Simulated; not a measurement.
# MgNiAg: relaxing a made-up structure

Starting from a made-up structure for MgNiAg, the aim is the relaxed cell, its shortest contacts and, where a second run follows, its electronic structure.

Program: an electronic-structure code. Level of theory: DFT, PBE, plane-wave PAW, files of the set soft_1, scalar-relativistic, ferromagnetic start, cell and ions relaxed at zero pressure; PAW set soft_1. Results are calculated unless marked as measured.

## Step 1: The structure

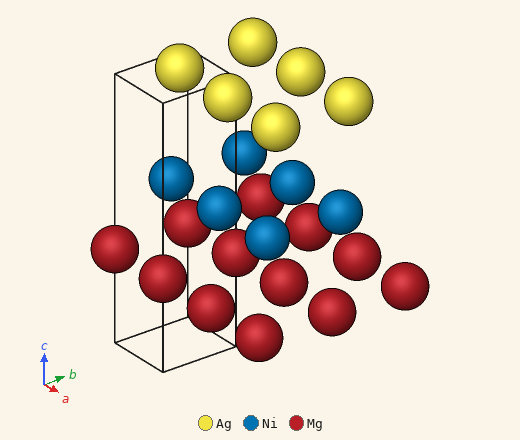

Start, viewed slightly off an axis; silver yellow, nickel blue, magnesium red. 3×2×1 cells are drawn. Some periodic images of atoms are drawn too.

## Step 2: Relaxing cell and atoms

The guessed cell has no reason to be at equilibrium. It is relaxed with the atoms, within the space group of the guess.

The input, input.yaml:

```yaml
crystal:
  lattice:
    - [3.027, 0.0, 0.0]
    - [-1.5135, 2.621458897, 0.0]
    - [0.0, 0.0, 6.926]
  atoms:
    - { symbol: Ag, position: [0.333333333, 0.666666667, 0.994] }
    - { symbol: Ni, position: [0.666666667, 0.333333333, 0.6511], spin: 1.0 }
    - { symbol: Mg, position: [0.0, 0.0, 0.3482] }
magnetization:
  spin_polarized: true
kpoints:
  mp_grid: { grid: [10, 10, 4] }
scf:
  occupations: { method: fermi_dirac, width: 0.05 }
hamiltonian:
  xc: pbe
  pseudopotentials: { kind: paw, paw: { folder: soft_1 } }
relax:
  f_tol: 0.015
  max_steps: 70
  cell: {}
output:
  forces: true
  stress: true
```

On the command line:

```bash
$ dft run input.yaml --threads 4 --pin off --max-ram 8192MiB --backend cpu --events-out ev --progress --plain --runs-dir out
```

Numbers of over 12 decimals in the logs are rounded to 6 here.

Output:

```text
Engine: dft, aarch64-unknown-linux-gnu
Pseudopotentials: kind: paw
Pseudopotential: Ag, paw, valence charge 19, recommended cutoff 420 eV (normal), soft_1/Ag.paw
Pseudopotential: Ni, paw, valence charge 18, recommended cutoff 420 eV (normal), soft_1/Ni.paw
Pseudopotential: Mg, paw, valence charge 10, recommended cutoff 420 eV (normal), soft_1/Mg.paw
Functional definition: PBE
  parameter kappa = 0.804
  parameter beta = 0.066725
  exchange = pbe_x(kappa = kappa, mu = beta*pi^2/3)
  correlation = pbe_c(beta = beta)
Crystal: 3 atoms, lattice volume = 54.959 Å³
Basis set: ecut = 420 eV, 1079 PW (Γ), exchange–correlation on 48×48×96 points (8 copies of the dense FFT grid, shifted against one another)
Bands: 29, of which v1, the nominal top of the filled ones, is band 24 counted from 1 (23 counted from 0)
Symmetry: 6 space group operations
Space group: P3m1 (ITA 156), of the structure as read, at distance tolerance 3.8e-5 Å
Magnetic group: BNS 156.49 (UNI 1279), of the structure as read, at distance tolerance 3.8e-5 Å
k-points: 50 of 400 (time reversal used)
Non-local potential: Ag, projectors of the file, l = 0: 3, l = 1: 2, l = 2: 2, l = 3: 1
Non-local potential: Ni, projectors of the file, l = 0: 3, l = 1: 2, l = 2: 3, l = 3: 1
Non-local potential: Mg, projectors of the file, l = 0: 3, l = 1: 2, l = 2: 1
PAW form: soft (Blöchl's): semilocal exchange-correlation on the pseudo side does not see the compensation charge
PAW one-centre angular grid: Ag, 590 points (default); XC on 64 Gauss nodes
PAW one-centre angular grid: Ni, 590 points (default); XC on 64 Gauss nodes
PAW one-centre angular grid: Mg, 110 points (default); XC on 64 Gauss nodes
Initial density: superposition of atomic densities (chi_scale 0.1, normalization cell, long waves kept (reshape's long-wave potential 0.13 eV rms))
Starting moments: Σ|m| = 1 μB on 1 of 3 sites
Initial wavefunctions: pseudopotential atomic-orbital guess
Functional: x = pbe(κ = 0.804, μ = 0.219515), c = pbe(β = 0.066725)
SCF iter   1: F=—  HF=-15354.109980 eV  |F-HF|=—  |Δ(HF+E_count)|=         —  Δρ=5.16e-2 (↑4.93e-2 ↓5.16e-2)  dr2=1.25e1  dr2_m=3.28e-2  M=0.747 μB ∫|m|=0.900 μB  β_m=0.30  ethr=3.10e-3  ⟨swp⟩=5.4  Hψ=11338  notcnv=0
Mixer restart at iter 1: flushing history
preconditioner: auto → Kerker (q_TF=auto, 2.658 Å⁻¹)  [metal: Δε(μ)=0.034 eV  Ē_g=6.523 eV  σ=0.050 eV  W_gap=0.16  n_scr=22 (ndim 8)  ℏωp=24.0 eV  f_vac=0.000  D(μ)=2.44/eV (n_scr^D=24)]
spin=Collinear: Kerker preconditioning applied to the charge; magnetization (m = ρ↑ − ρ↓) channel mixes plain (no charge-response kernel on spin).
SCF iter   2: F=—  HF=-15353.367040 eV  |F-HF|=—  |Δ(HF+E_count)|=   7.43e-1  Δρ=2.41e-2 (↑1.90e-2 ↓2.41e-2)  dr2=3.76e0  dr2_m=3.27e-2  M=0.710 μB ∫|m|=0.859 μB  β_m=0.40  ethr=3.10e-3  ⟨swp⟩=2.1  Hψ=5369  notcnv=0  defer=31
SCF iter   3: F=—  HF=-15353.536010 eV  |F-HF|=—  |Δ(HF+E_count)|=   1.69e-1  Δρ=1.94e-2 (↑1.02e-2 ↓1.94e-2)  dr2=1.20e0  dr2_m=6.89e-2  M=0.541 μB ∫|m|=0.744 μB  β_m=0.35  ethr=3.10e-3  ⟨swp⟩=2.3  Hψ=4241  notcnv=0  defer=35
SCF iter   4: F=—  HF=-15353.651812 eV  |F-HF|=—  |Δ(HF+E_count)|=   1.16e-1  Δρ=1.74e-2 (↑8.03e-3 ↓1.74e-2)  dr2=4.52e-1  dr2_m=5.14e-2  M=0.365 μB ∫|m|=0.605 μB  β_m=0.46  ethr=2.56e-3  ⟨swp⟩=2.3  Hψ=3810  notcnv=0  defer=40
SCF iter   5: F=—  HF=-15353.615629 eV  |F-HF|=—  |Δ(HF+E_count)|=   3.62e-2  Δρ=2.13e-2 (↑2.13e-2 ↓1.36e-2)  dr2=3.80e-1  dr2_m=8.16e-3  M=0.214 μB ∫|m|=0.419 μB  β_m=0.48  ethr=9.62e-4  ⟨swp⟩=2.9  Hψ=4861  notcnv=0  defer=50
SCF iter   6: F=—  HF=-15353.608678 eV  |F-HF|=—  |Δ(HF+E_count)|=   6.95e-3  Δρ=8.72e-3 (↑8.72e-3 ↓2.19e-3)  dr2=4.12e-2  dr2_m=6.64e-3  M=0.190 μB ∫|m|=0.387 μB  β_m=0.74  ethr=8.08e-4  ⟨swp⟩=2.0  Hψ=4670  notcnv=0  defer=48
SCF iter   7: F=—  HF=-15353.632069 eV  |F-HF|=—  |Δ(HF+E_count)|=         —  Δρ=7.28e-3 (↑7.28e-3 ↓1.36e-3)  dr2=3.38e-2  dr2_m=6.32e-3  M=0.138 μB ∫|m|=0.254 μB  β_m=0.74  ethr=8.77e-5  ⟨swp⟩=2.0  Hψ=4504  notcnv=0  defer=48
Mixer restart at iter 7: flushing history
SCF iter   8: F=—  HF=-15353.637084 eV  |F-HF|=—  |Δ(HF+E_count)|=   5.01e-3  Δρ=1.27e-2 (↑3.95e-3 ↓1.27e-2)  dr2=8.23e-2  dr2_m=1.04e-2  M=0.102 μB ∫|m|=0.194 μB  β_m=0.36  ethr=7.19e-5  ⟨swp⟩=2.0  Hψ=6156  notcnv=0  defer=49  recentre
SCF iter   9: F=—  HF=-15353.629749 eV  |F-HF|=—  |Δ(HF+E_count)|=   7.34e-3  Δρ=5.11e-3 (↑5.11e-3 ↓1.36e-3)  dr2=9.60e-3  dr2_m=4.95e-3  M=0.123 μB ∫|m|=0.224 μB  β_m=0.24  ethr=7.19e-5  ⟨swp⟩=2.1  Hψ=6160  notcnv=0  defer=49
SCF iter  10: F=—  HF=-15353.628855 eV  |F-HF|=—  |Δ(HF+E_count)|=   8.93e-4  Δρ=3.76e-3 (↑1.85e-3 ↓3.76e-3)  dr2=1.92e-3  dr2_m=3.83e-3  M=0.100 μB ∫|m|=0.181 μB  β_m=0.25  ethr=2.04e-5  ⟨swp⟩=2.0  Hψ=4012  notcnv=0  defer=49
SCF iter  11: F=—  HF=-15353.629274 eV  |F-HF|=—  |Δ(HF+E_count)|=   4.19e-4  Δρ=1.61e-3 (↑1.61e-3 ↓1.28e-3)  dr2=2.73e-4  dr2_m=1.03e-3  M=0.083 μB ∫|m|=0.142 μB  β_m=0.54  ethr=4.08e-6  ⟨swp⟩=2.0  Hψ=4673  notcnv=0  defer=49
SCF iter  12: F=—  HF=-15353.629039 eV  |F-HF|=—  |Δ(HF+E_count)|=   2.34e-4  Δρ=9.97e-4 (↑9.97e-4 ↓6.91e-4)  dr2=8.69e-4  dr2_m=1.21e-5  M=0.067 μB ∫|m|=0.108 μB  β_m=0.77  ethr=5.82e-7  ⟨swp⟩=2.0  Hψ=4441  notcnv=0  defer=49
SCF iter  13: F=—  HF=-15353.629220 eV  |F-HF|=—  |Δ(HF+E_count)|=   1.80e-4  Δρ=2.85e-4 (↑2.85e-4 ↓2.77e-4)  dr2=1.27e-4  dr2_m=6.96e-8  M=0.063 μB ∫|m|=0.100 μB  β_m=0.86  ethr=5.82e-7  ⟨swp⟩=2.0  Hψ=4597  notcnv=0  defer=50
SCF iter  14: F=—  HF=-15353.629221 eV  |F-HF|=—  |Δ(HF+E_count)|=   1.40e-6  Δρ=6.12e-5 (↑4.99e-5 ↓6.12e-5)  dr2=7.60e-6  dr2_m=2.85e-8  M=0.062 μB ∫|m|=0.098 μB  β_m=0.87  ethr=2.70e-7  ⟨swp⟩=2.0  Hψ=3411  notcnv=0  defer=50
SCF iter  15: F=—  HF=-15353.629220 eV  |F-HF|=—  |Δ(HF+E_count)|=   5.64e-7  Δρ=1.58e-5 (↑9.13e-6 ↓1.58e-5)  dr2=4.01e-7  dr2_m=7.38e-9  M=0.061 μB ∫|m|=0.097 μB  β_m=0.86  ethr=1.62e-8  ⟨swp⟩=2.0  Hψ=3280  notcnv=0  defer=50
SCF iter  16: F=—  HF=-15353.629220 eV  |F-HF|=—  |Δ(HF+E_count)|=   1.43e-8  Δρ=4.06e-6 (↑2.91e-6 ↓4.06e-6)  dr2=3.70e-8  dr2_m=4.84e-10  M=0.061 μB ∫|m|=0.097 μB  β_m=0.93  ethr=8.53e-10  ⟨swp⟩=1.8  Hψ=3123  notcnv=0  defer=50
SCF iter  17: F=—  HF=-15353.629220 eV  |F-HF|=—  |Δ(HF+E_count)|=   1.75e-9  Δρ=4.19e-6 (↑2.29e-6 ↓4.19e-6)  dr2=2.18e-8  dr2_m=4.96e-10  M=0.062 μB ∫|m|=0.097 μB  β_m=0.92  ethr=7.88e-11  ⟨swp⟩=2.4  Hψ=4689  notcnv=0  defer=50
SCF iter  18: F=—  HF=-15353.629220 eV  |F-HF|=—  |Δ(HF+E_count)|=  6.60e-10  Δρ=2.00e-6 (↑5.34e-7 ↓2.00e-6)  dr2=3.13e-9  dr2_m=3.48e-10  M=0.062 μB ∫|m|=0.097 μB  β_m=0.96  ethr=4.63e-11  ⟨swp⟩=2.0  Hψ=3357  notcnv=0  defer=50
[...]
relax step   4: F+E_penalty+E_count = -15353.90772433 eV  Δ(F+E_penalty+E_count) = -7.049e-5 eV  max|allowed force component| = 2.170e-3 eV/Å  Δτ_max = 0.0018 Å  P = +0.017 GPa  Ω = 47.382 Å³  energy of the carried Pulay correction = +2.144e-3 eV  (10 SCF iters, dr2 threshold 8.35e-8 eV, accepted)
Basis set: ecut = 420 eV, 921 PW (Γ), exchange–correlation on 40×40×90 points (8 copies of the dense FFT grid, shifted against one another)
Initial wavefunctions: pseudopotential atomic-orbital guess (no wavefunctions were taken with the density)
iter 1 solved again at ethr=3.20e-7 eV; its pass at ethr=3.10e-3 eV (dr2=1.50e-4 eV) is discarded
SCF iter   1: F=—  HF=-15353.904916 eV  |F-HF|=—  |Δ(HF+E_count)|=         —  Δρ=3.66e-4 (↑3.65e-4 ↓3.66e-4)  dr2=1.78e-4  dr2_m=1.74e-11  M=-0.000 μB ∫|m|=0.000 μB  β_m=0.65  ethr=3.20e-7  ⟨swp⟩=3.0  Hψ=19034  notcnv=0
preconditioner: auto → none  [metal: Δε(μ)=0.059 eV  Ē_g=8.551 eV  σ=0.050 eV  W_gap=0.28  n_scr=4 (ndim 8)  ℏωp=25.9 eV  f_vac=0.000  D(μ)=1.43/eV (n_scr^D=4)]
SCF iter   2: F=—  HF=-15353.904894 eV  |F-HF|=—  |Δ(HF+E_count)|=   2.18e-5  Δρ=4.31e-4 (↑4.31e-4 ↓4.31e-4)  dr2=4.27e-4  dr2_m=6.76e-12  M=-0.000 μB ∫|m|=0.000 μB  β_m=0.33  ethr=3.20e-7  ⟨swp⟩=2.0  Hψ=5288  notcnv=0
SCF iter   3: F=—  HF=-15353.904871 eV  |F-HF|=—  |Δ(HF+E_count)|=   2.31e-5  Δρ=1.26e-4 (↑1.26e-4 ↓1.26e-4)  dr2=1.85e-5  dr2_m=7.88e-12  M=-0.000 μB ∫|m|=0.000 μB  β_m=0.37  ethr=3.20e-7  ⟨swp⟩=2.2  Hψ=5075  notcnv=0
SCF iter   4: F=—  HF=-15353.904875 eV  |F-HF|=—  |Δ(HF+E_count)|=   3.65e-6  Δρ=2.50e-5 (↑2.50e-5 ↓2.50e-5)  dr2=1.01e-6  dr2_m=2.69e-12  M=-0.000 μB ∫|m|=0.000 μB  β_m=0.41  ethr=3.93e-8  ⟨swp⟩=1.0  Hψ=2900  notcnv=0
SCF iter   5: F=—  HF=-15353.904882 eV  |F-HF|=—  |Δ(HF+E_count)|=   7.05e-6  Δρ=2.66e-5 (↑2.66e-5 ↓2.64e-5)  dr2=1.44e-6  dr2_m=2.07e-12  M=-0.000 μB ∫|m|=0.000 μB  β_m=0.41  ethr=2.14e-9  ⟨swp⟩=2.0  Hψ=3458  notcnv=0
SCF iter   6: F=—  HF=-15353.904888 eV  |F-HF|=—  |Δ(HF+E_count)|=   6.38e-6  Δρ=1.84e-5 (↑1.84e-5 ↓1.83e-5)  dr2=7.77e-7  dr2_m=1.61e-12  M=-0.000 μB ∫|m|=0.000 μB  β_m=0.41  ethr=2.14e-9  ⟨swp⟩=2.1  Hψ=4505  notcnv=0
SCF iter   7: F=—  HF=-15353.904892 eV  |F-HF|=—  |Δ(HF+E_count)|=   4.01e-6  Δρ=1.04e-5 (↑1.04e-5 ↓1.04e-5)  dr2=3.08e-7  dr2_m=4.86e-13  M=-0.000 μB ∫|m|=0.000 μB  β_m=0.42  ethr=1.65e-9  ⟨swp⟩=2.1  Hψ=4232  notcnv=0
SCF iter   8: F=—  HF=-15353.904894 eV  |F-HF|=—  |Δ(HF+E_count)|=   2.29e-6  Δρ=6.13e-6 (↑6.13e-6 ↓6.11e-6)  dr2=6.27e-8  dr2_m=3.76e-14  M=-0.000 μB ∫|m|=0.000 μB  β_m=0.45  ethr=6.55e-10  ⟨swp⟩=2.0  Hψ=5061  notcnv=0
SCF iter   9: F=—  HF=-15353.904895 eV  |F-HF|=—  |Δ(HF+E_count)|=   5.19e-7  Δρ=2.60e-6 (↑2.60e-6 ↓2.58e-6)  dr2=1.03e-8  dr2_m=2.81e-14  M=-0.000 μB ∫|m|=0.000 μB  β_m=0.68  ethr=1.33e-10  ⟨swp⟩=2.1  Hψ=5300  notcnv=0
SCF iter  10: F=—  HF=-15353.904895 eV  |F-HF|=—  |Δ(HF+E_count)|=   7.07e-8  Δρ=6.80e-7 (↑6.80e-7 ↓6.76e-7)  dr2=6.97e-10  dr2_m=2.32e-15  M=-0.000 μB ∫|m|=0.000 μB  β_m=0.62  ethr=2.20e-11  ⟨swp⟩=2.2  Hψ=5314  notcnv=0
SCF iter  11: F=—  HF=-15353.904895 eV  |F-HF|=—  |Δ(HF+E_count)|=  1.38e-10  Δρ=5.36e-7 (↑5.36e-7 ↓5.36e-7)  dr2=5.48e-10  dr2_m=1.19e-16  M=-0.000 μB ∫|m|=0.000 μB  β_m=0.48  ethr=1.48e-12  ⟨swp⟩=2.4  Hψ=5400  notcnv=0
SCF iter  12: F=—  HF=-15353.904895 eV  |F-HF|=—  |Δ(HF+E_count)|=  8.11e-10  Δρ=1.67e-7 (↑1.67e-7 ↓1.67e-7)  dr2=5.33e-11  dr2_m=9.75e-17  M=-0.000 μB ∫|m|=0.000 μB  β_m=0.73  ethr=1.17e-12  ⟨swp⟩=2.0  Hψ=3810  notcnv=0
SCF iter  13: F=—  HF=-15353.904895 eV  |F-HF|=—  |Δ(HF+E_count)|=  1.13e-10  Δρ=1.00e-7 (↑9.95e-8 ↓1.00e-7)  dr2=1.68e-11  dr2_m=5.39e-17  M=-0.000 μB ∫|m|=0.000 μB  β_m=0.71  ethr=1.00e-12  ⟨swp⟩=2.0  Hψ=3198  notcnv=0
SCF iter  14: F=-15353.904895 eV  HF=-15353.904895 eV  |F-HF|=1.82e-12  |Δ(HF+E_count)|=  2.18e-11  Δρ=2.41e-8 (↑2.39e-8 ↓2.41e-8)  dr2=1.08e-12  dr2_m=4.91e-18  M=-0.000 μB ∫|m|=0.000 μB  ethr=1.00e-12  ⟨swp⟩=4.2  Hψ=12596  notcnv=0
the starting moments were not kept: the SCF closed with an absolute magnetisation of 6.3e-9 μB, where they sum to 1 μB in size (1 site). That is at most 0.1 of that sum. Measured as dr2_m measures the in/out step, that magnetisation stands 6.2e-17 eV from none, at or under the dr2_threshold of 3.0e-11 eV: it is no larger than a step whose dr2_m would equal this threshold.
SCF 5 converged in 14 iterations: F = -15353.904895 eV  dr2 = 1.08e-12
  greatest PAW one-centre occupation: 1.002 electrons in one spin orbital (limit 2), on the Ag atom at site 0 (counted from 0), in its partial waves of l = 0
relax step   5: F+E_penalty+E_count = -15353.90489504 eV  Δ(F+E_penalty+E_count) = +2.829e-3 eV  max|allowed force component| = 3.405e-3 eV/Å  Δτ_max = 0.0000 Å  P = +0.036 GPa  Ω = 47.382 Å³  stress off target by 3.77e-2 GPa  SCF on the basis re-selected at this cell (its energy is not comparable with the rows above)  (14 SCF iters)
basis re-selected at this cell: Δ(F+E_penalty+E_count) = +2.829e-3 eV, ΔP = +0.019 GPa vs the last step (what re-selecting the basis moved, of the pressure what is left beyond the Pulay correction that the steps carried, after the strain that the cell walked since its last selection, with what the two solves' SCF thresholds leave and, on support functions, any second-order correction that the steps lacked; it is no measure of the basis error at this ecutwfc). The dense FFT grid was sized anew with the basis: this SCF ran on 20×20×45 points, the steps before it on 24×24×48, so part of this shift can come from that change (see relax.cell in the input reference). [rest of the remark cut]
SCF converged after 14 iterations
Magnetization: -0.0000 μB (23.5000 up, 23.5000 down)
Absolute magnetization: 0.0000 μB (∫|ρ↑−ρ↓|, with the PAW one-centre terms)
Spin contamination: 0.0000 ħ² per cell (⟨S²⟩ above its minimum at these occupations)
Per-site moments (μB) at R_I (Å): [(1.6569999631852073e-11, 1.124727), (-4.3803510193426926e-9, 1.071300), (1.9017902497128193e-10, 1.071300)]
Free energy (F): -15353.904895 eV
Harris-Foulkes:  -15353.904895 eV  (|F-HF|=1.82e-12)
Internal energy: -15353.892442 eV  (E = F + TS)
E sigma→0 (E₀):  -15353.898668 eV
Entropy (-TS):   -0.012453 eV (-4.151 meV/atom)
Fermi energy:    12.965049 eV
--- Per-component energies (eV) ---
  E_band       = -964.938729
  E_kinetic    = 877.200409
  E_local      = -7567.477671  (includes V_loc(G=0)·N_el)
  E_nonlocal   = 111.075820
  E_hartree    = 3570.835503
  E_xc         = -297.718880
  E_vxc        = -380.157543  (∫ρ·V_xc dr)
  E_paw        = -5915.630879  (= ΣΔE_a)
  E_vpaw       = -1147.251933  (= ΣTr[D̂ρ^β])
  E_aug_tail   = 0.001106  (compensation charges beyond the density's cutoff)
  E_ewald      = -6132.177850
  E_smearing   = -0.012453  (= −TS)
  E_closure    = 0.000000  (closes the sum)
  Σ components = -15353.904895   (vs F -15353.904895, Δ=0.00e0)
--- Forces (eV/Å), atoms counted from 1 ---
  atom   1  Ag     0.00000000    -0.00000000     0.00340515
  atom   2  Ni     0.00000000    -0.00000000    -0.00245808
  atom   3  Mg     0.00000000     0.00000000    -0.00094733
  max |Σ_I F_I| component: 2.54e-7 eV/Å
--- Stress (GPa, compression-positive) ---
        0.037678       0.000000      -0.000000
       -0.000000       0.037678       0.000000
        0.000000      -0.000000       0.031615
  P = ⅓ Tr σ = 0.0357 GPa (0.357 kbar)
--- Relaxed structure (4 steps of the walk, 4 accepted, 1 SCFs on fresh bases) ---
  F+E_penalty+E_count = -15353.90489504 eV   max|allowed force component| = 3.405e-3 eV/Å   (the final SCF, on the basis selected at the relaxed cell)
  cell:  # Å, volume = 47.3819 Å³
    - [2.893095, -9.910968052760893e-18, 0]
    - [-1.446547, 2.505494, 0]
    - [0, 0, 6.536662]
  atoms:
    - { symbol: Ag, position: [0.333333, 0.666667, 0.985640] }
    - { symbol: Ni, position: [0.666667, 0.333333, 0.655948] }
    - { symbol: Mg, position: [0, 0, 0.351712] }
```

Elapsed: 32 s, on 4 threads of Arm Neoverse V1, shared host; peak memory 0.44 GiB; 2 min of CPU time.

The steps of the relaxation:

| step | energy less that of the first step (eV) | largest force component (eV/Å) | pressure (GPa) | volume (Å³) |
| --- | --- | --- | --- | --- |
| 1 | 0.0000 | 0.3735 | -9.16 | 54.96 |
| 2 | -0.2727 | 0.1652 | -0.23 | 47.45 |
| 3 | -0.2784 | 0.0150 | -0.02 | 47.39 |
| 4 | -0.2785 | 0.0022 | 0.02 | 47.38 |
| 5* | -0.2757 | 0.0034 | 0.04 | 47.38 |

Relaxation steps marked * repeat the geometry before them on a plane-wave basis chosen anew for their cell, so energy and pressure can jump there.

Forces are held to the 6 operations that the run works with; a distortion that breaks them can't arise in this run.

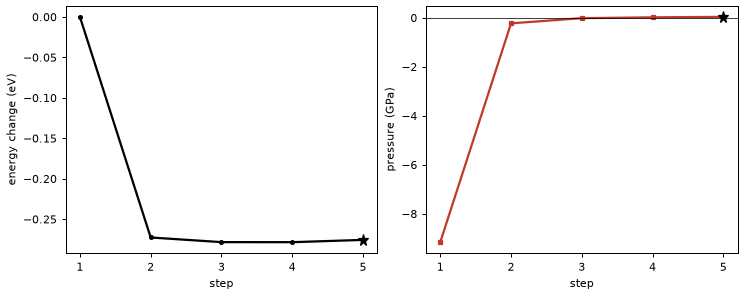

Energy and pressure along the relaxation. Stars mark steps on a basis chosen anew.

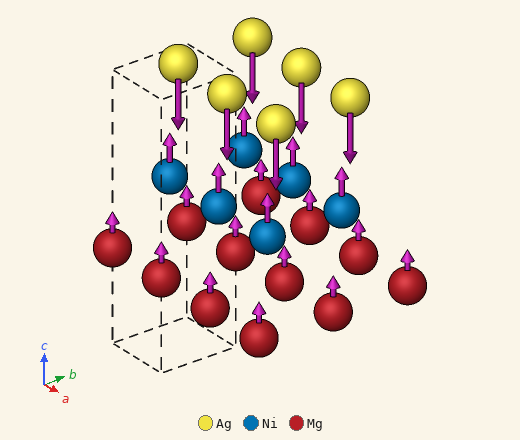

Displacements in the relaxation, exaggerated, measured against the changing cell; the longest in the cell stands for 0.05 Å. 3×2×1 cells are drawn. Some periodic images of atoms are drawn too.

| conventional cell, symmetrised | before | after | change |
| --- | --- | --- | --- |
| a (Å) | 3.027 | 2.893 | -4.4 % |
| b (Å) | 3.027 | 2.893 | -4.4 % |
| c (Å) | 6.926 | 6.537 | -5.6 % |
| volume (Å³/atom) | 18.32 | 15.79 | -13.8 % |

The atoms that moved most (Å, as changes of fractional coordinates times the final cell):

| atom | dx | dy | dz | length |
| --- | --- | --- | --- | --- |
| Ag1 | 0.000 | 0.000 | -0.055 | 0.055 |
| Ni2 | 0.000 | 0.000 | 0.032 | 0.032 |
| Mg3 | 0.000 | 0.000 | 0.023 | 0.023 |

The relaxed structure:

```xyz
3
Lattice="2.8931 0.0000 0.0000 -1.4465 2.5055 0.0000 0.0000 0.0000 6.5367" Properties=species:S:1:pos:R:3 pbc="T T T"
Ag    0.0000    1.6703    6.4428
Ni    1.4465    0.8352    4.2877
Mg    0.0000    0.0000    2.2990
```

This step gave:

- free energy: -15353.9049 eV
- energy at zero smearing: -15353.8987 eV
- smearing term TS: 0.01245 eV
- Fermi energy: 12.97 eV
- electrons: 47
- symmetry operations: 6
- pressure: 0.03566 GPa

Shortest distances by pair of elements, guess and relaxed (not always the same contact):

| pair | guess (Å) | relaxed (Å) |
| --- | --- | --- |
| Mg–Ni | 2.730 | 2.597 |
| Ag–Ni | 2.949 | 2.727 |
| Ag–Ag | 3.027 | 2.893 |
| Ni–Ni | 3.027 | 2.893 |
| Mg–Mg | 3.027 | 2.893 |

The relaxation ends with a largest force component of 0.0034 eV/Å and a pressure of 0.04 GPa. The starting moments have collapsed: the run ends non-magnetic.

## Step 3: Summary of results

| Property | Result |
| --- | --- |
| space group, relaxed | P3m1 |
| conventional cell | a = 2.893, b = 2.893, c = 6.537 Å; α = 90.0°, β = 90.0°, γ = 120.0° |
| volume per atom | 15.79 Å³ (guess 18.32) |
| total moment | 0.00 μB in the cell of 3 atoms |

What this shows: MgNiAg relaxes to P3m1 with a = 2.893, b = 2.893 and c = 6.537 Å. The guessed volume was 16 % too large. The space group P3m1 was held in the relaxation, so the end point is a stationary structure within it and may be a saddle against distortions or other arrangements. The moments died out from this one start and weren't seeded again at the relaxed cell. Mesh and cutoff weren't tested. No dispersion term is used, so weakly bound directions may come out too long. Nothing here tests whether the compound is stable against decomposition.

[Logs are printed without paths, hosts, clocks, repeated set-up lines and the standing remarks that a program may print on its own settings, such as how far it seeks lower states.]

[Hosts, paths, dates, database ids (printed as entryN), source tags and the programs' standing remarks are cut or masked in the printed files.]
